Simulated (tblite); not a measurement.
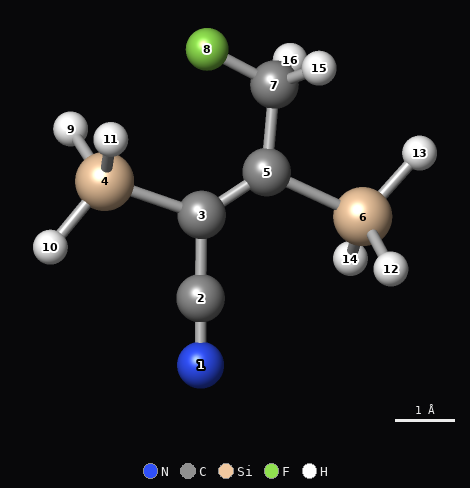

The starting structure (ball-and-stick view, seen at a tilt; atoms are numbered from 1 in the order of the input). Bond lengths as drawn: C–C 1.37 to 1.51 Å, C–F 1.36 Å, C–H 1.08 to 1.10 Å, C–N 1.15 Å, C–Si 1.84 to 1.90 Å and H–Si 1.48 to 1.50 Å.

Geometry relaxation of C4H8FNSi2 (part 1 of 2)

The run: geometry relaxation of C4H8FNSi2. Method and program: GFN2-xTB geometry optimisation, gas phase (tblite 0.8.0).

## Input file
```
{"job": {"kind": "relax", "xc": "GFN2-xTB", "basis": "xTB"}, "charge": 0, "multiplicity": 1}
N      0.246300     3.131400     0.719000
C      0.399400     2.011300     0.493800
C      0.575200     0.609100     0.231900
Si     2.353100     0.184000     0.431900
C     -0.467200    -0.200400    -0.117300
Si    -2.257100     0.415700    -0.300100
C     -0.403300    -1.675800    -0.439300
F      0.860900    -2.176800    -0.324500
H      2.913300    -0.337300    -0.838400
H      3.156100     1.357700     0.839900
H      2.502600    -0.846000     1.507300
H     -2.712000     0.938200     1.012200
H     -3.107200    -0.731800    -0.682900
H     -2.298700     1.453900    -1.355500
H     -1.032000    -2.244900     0.258800
H     -0.736900    -1.879500    -1.448000
```

The first line tells a small driver script what to run in tblite; the rest is the geometry in Å.

Hardware: 1 CPU thread, shared host.

Launched with:
```bash
OMP_NUM_THREADS=1 python <driver script> task.json out
```

## Output
```
step      E/eV     max force
  0    -644.40282    2.298
  1    -644.52181    0.849
  2    -644.56031    0.592
  3    -644.57547    1.035
  4    -644.58040    1.243
  5    -644.59604    0.258
  6    -644.60214    0.294
  7    -644.60723    0.274
  8    -644.61072    0.181
  9    -644.61428    0.154
 10    -644.61783    0.226
 11    -644.62102    0.208
 12    -644.62368    0.156
 13    -644.62607    0.120
 14    -644.62804    0.141
 15    -644.62946    0.123
 16    -644.63039    0.079
 17    -644.63111    0.070
 18    -644.63178    0.085
 19    -644.63239    0.067
 20    -644.63288    0.063
 21    -644.63328    0.048
 22    -644.63367    0.074
 23    -644.63397    0.061
 24    -644.63415    0.032
 25    -644.63426    0.026
 26    -644.63438    0.035
 27    -644.63455    0.049
 28    -644.63474    0.045
 29    -644.63490    0.042
 30    -644.63502    0.036
 31    -644.63513    0.047
 32    -644.63524    0.042
 33    -644.63533    0.020
 34    -644.63538    0.015
 35    -644.63541    0.016
 36    -644.63544    0.019
 37    -644.63547    0.015
 38    -644.63549    0.016
 39    -644.63552    0.016
 40    -644.63553    0.012
 41    -644.63555    0.010
```

## Trajectory as extended XYZ (Å, eV, eV/Å), 30 of the 42 frames kept, from step=0 to step=41
```
16
Properties=species:S:1:pos:R:3:forces:R:3 step=0 energy=-644.40282
N     0.2463    3.1314    0.7190    0.2280  -0.6330  -0.1380
C     0.3994    2.0113    0.4938   -0.7110  -0.6080  -0.1480
C     0.5752    0.6091    0.2319   -1.8130   0.4100  -0.2930
Si    2.3531    0.1840    0.4319    2.0060  -1.0710   0.3300
C    -0.4672   -0.2004   -0.1173    0.1520   0.5340   0.0210
Si   -2.2571    0.4157   -0.3001   -0.2790   0.5000   0.1450
C    -0.4033   -1.6758   -0.4393    0.5010   0.7180   0.7640
F     0.8609   -2.1768   -0.3245    0.3530  -0.2160  -0.0150
H     2.9133   -0.3373   -0.8384   -0.2200   0.1650   0.2590
H     3.1561    1.3577    0.8399   -0.2940  -0.1230  -0.1020
H     2.5026   -0.8460    1.5073   -0.1350   0.3820  -0.3730
H    -2.7120    0.9382    1.0122    0.1350  -0.1260  -0.3660
H    -3.1072   -0.7318   -0.6829    0.1610   0.1710   0.0400
H    -2.2987    1.4539   -1.3555    0.0120  -0.2640   0.2670
H    -1.0320   -2.2449    0.2588    0.0150   0.0930   0.0220
H    -0.7369   -1.8795   -1.4480   -0.1100   0.0680  -0.4130
16
Properties=species:S:1:pos:R:3:forces:R:3 step=1 energy=-644.52181
N     0.2495    3.1223    0.7170    0.1820  -0.2910  -0.0600
C     0.3892    2.0026    0.4917   -0.6820  -0.4830  -0.1510
C     0.5493    0.6149    0.2277    0.2430   0.2900   0.0460
Si    2.3817    0.1687    0.4366    0.5520  -0.4700   0.1270
C    -0.4650   -0.1927   -0.1170   -0.6750  -0.0350  -0.1850
Si   -2.2611    0.4229   -0.2980   -0.1720   0.2540   0.0660
C    -0.3962   -1.6656   -0.4284    0.2360   0.3700   0.1230
F     0.8659   -2.1799   -0.3247    0.2910  -0.1170   0.0290
H     2.9102   -0.3350   -0.8347   -0.0950   0.0550   0.0480
H     3.1519    1.3560    0.8385   -0.1870  -0.0410  -0.0590
H     2.5006   -0.8405    1.5020   -0.0720   0.1300  -0.1290
H    -2.7101    0.9364    1.0069    0.0730  -0.0520  -0.2080
H    -3.1049   -0.7294   -0.6823    0.1520   0.1780   0.0430
H    -2.2985    1.4502   -1.3517   -0.0020  -0.1510   0.1690
H    -1.0318   -2.2435    0.2591    0.0810   0.1610   0.0260
H    -0.7385   -1.8785   -1.4539    0.0740   0.2030   0.1140
16
Properties=species:S:1:pos:R:3:forces:R:3 step=3 energy=-644.57547
N     0.2580    3.1044    0.7133   -0.0330   0.6500   0.1270
C     0.3572    1.9879    0.4863   -0.2240  -0.9840  -0.2320
C     0.5469    0.6153    0.2248    0.2200  -0.2320  -0.0270
Si    2.4077    0.1489    0.4417   -0.2820   0.1050  -0.0850
C    -0.4813   -0.1850   -0.1211    0.0530   0.0010  -0.0120
Si   -2.2698    0.4341   -0.2955   -0.0380  -0.0080  -0.0210
C    -0.3856   -1.6514   -0.4222    0.0390  -0.0270  -0.0500
F     0.8783   -2.1836   -0.3233    0.0430   0.1290   0.0450
H     2.9061   -0.3330   -0.8337    0.0280  -0.0590  -0.1590
H     3.1430    1.3539    0.8356   -0.0940   0.0100  -0.0230
H     2.4974   -0.8365    1.4980   -0.0070  -0.1910   0.1860
H    -2.7072    0.9347    0.9985   -0.0380   0.0730   0.0760
H    -3.0979   -0.7210   -0.6804    0.0610   0.0940   0.0160
H    -2.2988    1.4440   -1.3445   -0.0260   0.0630  -0.0280
H    -1.0270   -2.2352    0.2598    0.1560   0.1860   0.0060
H    -0.7346   -1.8688   -1.4487    0.1410   0.1910   0.1790
16
Properties=species:S:1:pos:R:3:forces:R:3 step=4 energy=-644.58040
N     0.2629    3.1016    0.7126    0.0010  -1.2160  -0.2590
C     0.3321    1.9677    0.4799   -0.0360   1.0750   0.2170
C     0.5482    0.6029    0.2206    0.3950   0.1420   0.1070
Si    2.4147    0.1411    0.4425   -0.4210   0.1760  -0.1240
C    -0.4850   -0.1760   -0.1219   -0.1270  -0.5980  -0.1520
Si   -2.2763    0.4401   -0.2948    0.1440  -0.0770  -0.0070
C    -0.3792   -1.6457   -0.4213    0.0350   0.0270   0.0700
F     0.8863   -2.1826   -0.3212   -0.0560   0.2250   0.0410
H     2.9047   -0.3334   -0.8373    0.0500  -0.0800  -0.1760
H     3.1358    1.3530    0.8335   -0.0660   0.0280  -0.0100
H     2.4954   -0.8392    1.5006    0.0070  -0.2290   0.2160
H    -2.7064    0.9354    0.9956   -0.0860   0.1260   0.2030
H    -3.0924   -0.7137   -0.6788   -0.0240  -0.0160  -0.0180
H    -2.2995    1.4420   -1.3411   -0.0370   0.1760  -0.1360
H    -1.0202   -2.2258    0.2602    0.1250   0.1260   0.0540
H    -0.7287   -1.8584   -1.4403    0.0980   0.1150  -0.0260
16
Properties=species:S:1:pos:R:3:forces:R:3 step=6 energy=-644.60214
N     0.2613    3.0916    0.7101   -0.0920   0.0860   0.0050
C     0.3303    1.9687    0.4797    0.0560  -0.2820  -0.0600
C     0.5535    0.6018    0.2213   -0.1210  -0.0170  -0.0190
Si    2.4030    0.1445    0.4392   -0.0680  -0.0870  -0.0090
C    -0.4828   -0.1856   -0.1238    0.0790  -0.0250   0.0120
Si   -2.2729    0.4390   -0.2947    0.0970   0.0390   0.0340
C    -0.3776   -1.6459   -0.4203    0.0480  -0.0140   0.0090
F     0.8862   -2.1755   -0.3196    0.0720   0.1260   0.0420
H     2.9059   -0.3358   -0.8428   -0.0130  -0.0240  -0.0380
H     3.1327    1.3537    0.8329   -0.0960  -0.0080  -0.0250
H     2.4954   -0.8459    1.5067   -0.0170  -0.0360   0.0120
H    -2.7088    0.9393    1.0010   -0.0260   0.0650   0.0580
H    -3.0925   -0.7133   -0.6792   -0.0150  -0.0030  -0.0130
H    -2.3007    1.4469   -1.3445   -0.0220   0.0780  -0.0370
H    -1.0158   -2.2212    0.2623    0.0530   0.0380   0.0910
H    -0.7247   -1.8536   -1.4398    0.0660   0.0620  -0.0620
16
Properties=species:S:1:pos:R:3:forces:R:3 step=7 energy=-644.60723
N     0.2597    3.0838    0.7080   -0.1190   0.1800   0.0230
C     0.3240    1.9613    0.4774    0.1080  -0.2470  -0.0490
C     0.5534    0.5981    0.2202   -0.1360  -0.0390  -0.0230
Si    2.3982    0.1413    0.4379    0.0540  -0.1360   0.0130
C    -0.4814   -0.1888   -0.1248    0.0060   0.0690   0.0270
Si   -2.2704    0.4413   -0.2935    0.0550   0.0630   0.0320
C    -0.3737   -1.6445   -0.4192    0.0230  -0.0400  -0.0140
F     0.8903   -2.1687   -0.3172    0.1140   0.0850   0.0380
H     2.9056   -0.3376   -0.8471   -0.0390  -0.0050   0.0240
H     3.1269    1.3536    0.8314   -0.1100  -0.0390  -0.0320
H     2.4943   -0.8503    1.5103   -0.0240   0.0230  -0.0550
H    -2.7103    0.9429    1.0040    0.0030   0.0410   0.0000
H    -3.0916   -0.7113   -0.6793   -0.0020   0.0140  -0.0050
H    -2.3020    1.4507   -1.3461   -0.0110   0.0370   0.0090
H    -1.0107   -2.2157    0.2658    0.0270  -0.0170   0.0890
H    -0.7197   -1.8471   -1.4391    0.0520   0.0100  -0.0790
16
Properties=species:S:1:pos:R:3:forces:R:3 step=8 energy=-644.61072
N     0.2568    3.0776    0.7060   -0.1250   0.1300   0.0120
C     0.3199    1.9545    0.4754    0.1240  -0.0780  -0.0110
C     0.5520    0.5944    0.2190   -0.0550  -0.0450  -0.0080
Si    2.3957    0.1363    0.4370    0.0850  -0.1210   0.0120
C    -0.4814   -0.1906   -0.1255   -0.0590   0.0740   0.0210
Si   -2.2679    0.4443   -0.2921   -0.0070   0.0630   0.0170
C    -0.3702   -1.6439   -0.4185    0.0020  -0.0480  -0.0230
F     0.8957   -2.1620   -0.3146    0.1110   0.0630   0.0310
H     2.9046   -0.3391   -0.8501   -0.0460  -0.0020   0.0480
H     3.1201    1.3527    0.8295   -0.1110  -0.0560  -0.0340
H     2.4930   -0.8535    1.5122   -0.0240   0.0340  -0.0710
H    -2.7114    0.9464    1.0063    0.0220   0.0260  -0.0330
H    -3.0906   -0.7092   -0.6794    0.0150   0.0390   0.0060
H    -2.3032    1.4541   -1.3470   -0.0020   0.0110   0.0400
H    -1.0060   -2.2115    0.2701    0.0240  -0.0540   0.0620
H    -0.7147   -1.8417   -1.4398    0.0480  -0.0360  -0.0670
16
Properties=species:S:1:pos:R:3:forces:R:3 step=10 energy=-644.61783
N     0.2430    3.0681    0.7018   -0.0880  -0.0600  -0.0270
C     0.3211    1.9440    0.4724    0.0620   0.2110   0.0510
C     0.5493    0.5859    0.2173    0.1190  -0.0030   0.0280
Si    2.3932    0.1211    0.4352    0.0060  -0.0110  -0.0200
C    -0.4853   -0.1927   -0.1262   -0.0760   0.0190  -0.0010
Si   -2.2642    0.4533   -0.2888   -0.1160   0.0260  -0.0230
C    -0.3637   -1.6453   -0.4182   -0.0130   0.0110  -0.0020
F     0.9115   -2.1442   -0.3079    0.0110   0.0370   0.0030
H     2.9004   -0.3427   -0.8536   -0.0200  -0.0290   0.0140
H     3.1003    1.3475    0.8240   -0.0710  -0.0450  -0.0200
H     2.4892   -0.8589    1.5125   -0.0080  -0.0280  -0.0150
H    -2.7122    0.9553    1.0092    0.0380   0.0180  -0.0510
H    -3.0878   -0.7025   -0.6791    0.0340   0.0740   0.0220
H    -2.3057    1.4620   -1.3464    0.0120  -0.0060   0.0640
H    -0.9949   -2.2075    0.2812    0.0550  -0.0960  -0.0510
H    -0.7018   -1.8347   -1.4449    0.0530  -0.1180   0.0280
16
Properties=species:S:1:pos:R:3:forces:R:3 step=11 energy=-644.62102
N     0.2331    3.0662    0.6999   -0.0520  -0.1040  -0.0340
C     0.3264    1.9427    0.4722   -0.0040   0.2020   0.0490
C     0.5496    0.5826    0.2173    0.1110   0.0380   0.0290
Si    2.3922    0.1138    0.4339   -0.0440   0.0270  -0.0280
C    -0.4881   -0.1927   -0.1260   -0.0270   0.0130  -0.0030
Si   -2.2648    0.4579   -0.2878   -0.0970   0.0030  -0.0260
C    -0.3616   -1.6466   -0.4184    0.0010   0.0560   0.0190
F     0.9188   -2.1349   -0.3047   -0.0400   0.0260  -0.0090
H     2.8978   -0.3450   -0.8542    0.0040  -0.0480  -0.0260
H     3.0895    1.3439    0.8209   -0.0340  -0.0150  -0.0060
H     2.4874   -0.8615    1.5115    0.0030  -0.0660   0.0250
H    -2.7115    0.9599    1.0092    0.0300   0.0240  -0.0310
H    -3.0861   -0.6981   -0.6785    0.0170   0.0600   0.0180
H    -2.3064    1.4657   -1.3446    0.0130   0.0100   0.0480
H    -0.9890   -2.2093    0.2854    0.0680  -0.0950  -0.1000
H    -0.6948   -1.8357   -1.4476    0.0500  -0.1300   0.0760
16
Properties=species:S:1:pos:R:3:forces:R:3 step=13 energy=-644.62607
N     0.2151    3.0655    0.6969   -0.0100   0.0090  -0.0080
C     0.3355    1.9448    0.4733   -0.0950  -0.0210  -0.0010
C     0.5524    0.5809    0.2186   -0.0330   0.0710   0.0010
Si    2.3889    0.1040    0.4311   -0.0440   0.0030  -0.0070
C    -0.4917   -0.1897   -0.1251    0.0470   0.0270   0.0020
Si   -2.2693    0.4645   -0.2874    0.0430  -0.0110   0.0030
C    -0.3585   -1.6455   -0.4177    0.0320   0.0690   0.0310
F     0.9272   -2.1205   -0.3009   -0.0290   0.0050  -0.0080
H     2.8944   -0.3512   -0.8562    0.0230  -0.0590  -0.0530
H     3.0730    1.3381    0.8166    0.0260   0.0320   0.0150
H     2.4850   -0.8684    1.5106    0.0120  -0.0690   0.0290
H    -2.7089    0.9679    1.0078    0.0030   0.0410   0.0240
H    -3.0839   -0.6895   -0.6770   -0.0450  -0.0120  -0.0070
H    -2.3067    1.4720   -1.3397    0.0060   0.0540  -0.0060
H    -0.9773   -2.2185    0.2855    0.0440  -0.0560  -0.0970
H    -0.6827   -1.8455   -1.4478    0.0200  -0.0830   0.0820
16
Properties=species:S:1:pos:R:3:forces:R:3 step=14 energy=-644.62804
N     0.2077    3.0652    0.6954   -0.0080   0.0880   0.0100
C     0.3360    1.9457    0.4738   -0.1030  -0.0940  -0.0200
C     0.5533    0.5819    0.2191   -0.0810   0.0510  -0.0110
Si    2.3867    0.1002    0.4297   -0.0050  -0.0200   0.0060
C    -0.4923   -0.1875   -0.1247    0.0460   0.0190   0.0010
Si   -2.2706    0.4670   -0.2873    0.0830  -0.0030   0.0150
C    -0.3565   -1.6430   -0.4166    0.0350   0.0260   0.0180
F     0.9297   -2.1148   -0.2996    0.0170  -0.0020   0.0020
H     2.8936   -0.3552   -0.8584    0.0150  -0.0480  -0.0290
H     3.0669    1.3366    0.8152    0.0370   0.0290   0.0160
H     2.4844   -0.8731    1.5110    0.0100  -0.0410   0.0000
H    -2.7076    0.9722    1.0076   -0.0040   0.0410   0.0330
H    -3.0839   -0.6861   -0.6765   -0.0610  -0.0330  -0.0140
H    -2.3066    1.4758   -1.3375    0.0040   0.0600  -0.0180
H    -0.9713   -2.2238    0.2825    0.0160  -0.0310  -0.0540
H    -0.6771   -1.8520   -1.4452   -0.0010  -0.0410   0.0450
16
Properties=species:S:1:pos:R:3:forces:R:3 step=16 energy=-644.63039
N     0.1987    3.0651    0.6932   -0.0140   0.0770   0.0120
C     0.3292    1.9452    0.4738   -0.0690  -0.0130  -0.0110
C     0.5521    0.5842    0.2192   -0.0410   0.0030  -0.0060
Si    2.3843    0.0941    0.4282    0.0290  -0.0040   0.0080
C    -0.4924   -0.1851   -0.1248    0.0070  -0.0310  -0.0060
Si   -2.2691    0.4705   -0.2865    0.0260   0.0060   0.0040
C    -0.3516   -1.6393   -0.4145    0.0260  -0.0590  -0.0120
F     0.9353   -2.1074   -0.2974    0.0640  -0.0060   0.0140
H     2.8930   -0.3626   -0.8624   -0.0080  -0.0230   0.0290
H     3.0604    1.3355    0.8139    0.0300  -0.0130   0.0050
H     2.4838   -0.8811    1.5115    0.0040   0.0020  -0.0420
H    -2.7061    0.9796    1.0087    0.0070   0.0230   0.0070
H    -3.0863   -0.6825   -0.6763   -0.0350  -0.0010  -0.0020
H    -2.3063    1.4833   -1.3354    0.0080   0.0310   0.0030
H    -0.9627   -2.2304    0.2773   -0.0170  -0.0030   0.0220
H    -0.6699   -1.8601   -1.4399   -0.0160   0.0100  -0.0260
16
Properties=species:S:1:pos:R:3:forces:R:3 step=17 energy=-644.63111
N     0.1962    3.0660    0.6927   -0.0160   0.0190   0.0020
C     0.3244    1.9453    0.4735   -0.0450   0.0510   0.0010
C     0.5508    0.5851    0.2190   -0.0030  -0.0040   0.0020
Si    2.3843    0.0925    0.4280    0.0120   0.0210   0.0020
C    -0.4922   -0.1855   -0.1252   -0.0060  -0.0460  -0.0080
Si   -2.2677    0.4715   -0.2862   -0.0190   0.0030  -0.0060
C    -0.3494   -1.6395   -0.4141    0.0180  -0.0660  -0.0160
F     0.9384   -2.1056   -0.2965    0.0500  -0.0070   0.0120
H     2.8928   -0.3654   -0.8630   -0.0130  -0.0150   0.0400
H     3.0597    1.3351    0.8138    0.0260  -0.0260   0.0020
H     2.4838   -0.8835    1.5108    0.0020   0.0070  -0.0430
H    -2.7056    0.9824    1.0094    0.0160   0.0130  -0.0110
H    -3.0881   -0.6816   -0.6764   -0.0130   0.0260   0.0070
H    -2.3060    1.4863   -1.3349    0.0120   0.0110   0.0190
H    -0.9607   -2.2321    0.2761   -0.0120   0.0000   0.0350
H    -0.6684   -1.8619   -1.4387   -0.0080   0.0140  -0.0380
16
Properties=species:S:1:pos:R:3:forces:R:3 step=18 energy=-644.63178
N     0.1936    3.0676    0.6924   -0.0180  -0.0370  -0.0080
C     0.3193    1.9462    0.4733   -0.0190   0.0820   0.0080
C     0.5492    0.5861    0.2189    0.0210  -0.0040   0.0090
Si    2.3844    0.0915    0.4279   -0.0160   0.0430  -0.0050
C    -0.4919   -0.1868   -0.1256   -0.0130  -0.0440  -0.0070
Si   -2.2667    0.4724   -0.2860   -0.0460  -0.0020  -0.0130
C    -0.3470   -1.6410   -0.4141    0.0080  -0.0500  -0.0140
F     0.9422   -2.1043   -0.2955    0.0220  -0.0120   0.0040
H     2.8923   -0.3683   -0.8627   -0.0140  -0.0100   0.0400
H     3.0598    1.3342    0.8138    0.0240  -0.0290   0.0000
H     2.4839   -0.8856    1.5092    0.0010   0.0060  -0.0350
H    -2.7048    0.9852    1.0099    0.0230   0.0040  -0.0250
H    -3.0901   -0.6804   -0.6763    0.0030   0.0470   0.0140
H    -2.3055    1.4894   -1.3340    0.0150  -0.0050   0.0310
H    -0.9592   -2.2338    0.2757    0.0020   0.0010   0.0360
H    -0.6672   -1.8635   -1.4385    0.0070   0.0110  -0.0350
16
Properties=species:S:1:pos:R:3:forces:R:3 step=20 energy=-644.63288
N     0.1872    3.0712    0.6920   -0.0220  -0.0520  -0.0120
C     0.3117    1.9496    0.4731    0.0110   0.0080  -0.0040
C     0.5465    0.5881    0.2193    0.0020  -0.0020   0.0050
Si    2.3831    0.0922    0.4275   -0.0490   0.0400  -0.0040
C    -0.4915   -0.1903   -0.1262   -0.0140  -0.0020   0.0000
Si   -2.2667    0.4736   -0.2862   -0.0140  -0.0090  -0.0060
C    -0.3430   -1.6458   -0.4146   -0.0070   0.0170   0.0020
F     0.9488   -2.1028   -0.2937   -0.0320  -0.0250  -0.0120
H     2.8908   -0.3738   -0.8600   -0.0100  -0.0020   0.0190
H     3.0616    1.3314    0.8139    0.0300  -0.0060   0.0040
H     2.4842   -0.8886    1.5043   -0.0020   0.0050  -0.0160
H    -2.7020    0.9901    1.0092    0.0240  -0.0020  -0.0230
H    -3.0937   -0.6761   -0.6755   -0.0010   0.0390   0.0090
H    -2.3036    1.4944   -1.3308    0.0170  -0.0130   0.0270
H    -0.9562   -2.2377    0.2765    0.0330   0.0040   0.0130
H    -0.6646   -1.8668   -1.4400    0.0350   0.0020  -0.0030
16
Properties=species:S:1:pos:R:3:forces:R:3 step=21 energy=-644.63328
N     0.1839    3.0720    0.6916   -0.0240  -0.0230  -0.0070
C     0.3096    1.9508    0.4728    0.0120  -0.0440  -0.0120
C     0.5453    0.5888    0.2195   -0.0190  -0.0040  -0.0030
Si    2.3814    0.0935    0.4272   -0.0360   0.0200   0.0010
C    -0.4917   -0.1915   -0.1263   -0.0100   0.0160   0.0020
Si   -2.2672    0.4738   -0.2865    0.0180  -0.0070   0.0030
C    -0.3418   -1.6475   -0.4149   -0.0090   0.0350   0.0070
F     0.9506   -2.1028   -0.2933   -0.0380  -0.0260  -0.0140
H     2.8899   -0.3759   -0.8583   -0.0090   0.0020   0.0080
H     3.0629    1.3300    0.8140    0.0300   0.0070   0.0060
H     2.4843   -0.8895    1.5018   -0.0060   0.0070  -0.0100
H    -2.7002    0.9920    1.0083    0.0180   0.0000  -0.0090
H    -3.0951   -0.6734   -0.6750   -0.0150   0.0170   0.0010
H    -2.3024    1.4959   -1.3288    0.0160  -0.0050   0.0140
H    -0.9543   -2.2392    0.2772    0.0340   0.0050   0.0020
H    -0.6627   -1.8681   -1.4408    0.0360   0.0000   0.0100
```

Time and hardware: the GFN2-xTB geometry optimisation behind this (16 atoms in its input) needed 0.51 s of wall time on one thread of Arm Neoverse N1, with a peak memory of 0.18 GiB. The machine was shared, so the time is rough.
